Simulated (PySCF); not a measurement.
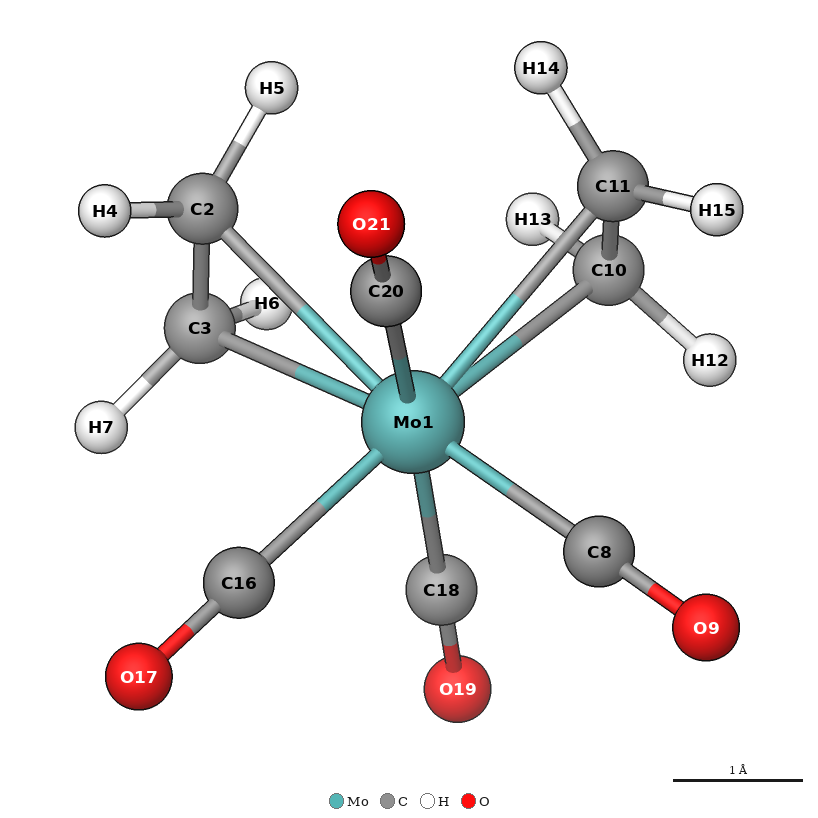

Atoms carry their numbers in the input. Charge 0, singlet. Computed geometry: PBE0-D3(BJ)/def2-SVP optimisation. No frequency run is at hand to confirm it as a minimum.

How are the neighbours of atom 8 arranged?

Answer. C8 has 2 neighbours (Mo1 at 1.98, O9 at 1.15 Å); the arrangement is linear.

How are the neighbours of atom 18 arranged?

Answer. C18 has 2 neighbours (Mo1 at 2.04, O19 at 1.14 Å); the arrangement is linear.

What is the dihedral angle C10–Mo1–C2–C3?

Answer. 83° in size, that is about perpendicular.

The PBE0-D3(BJ)/def2-SVP geometry optimisation behind this (21 atoms in its input) took 3 min of wall time on 2 threads of AMD EPYC 9R45, with a peak memory of 1.5 GiB. The host was shared, so the time is rough.
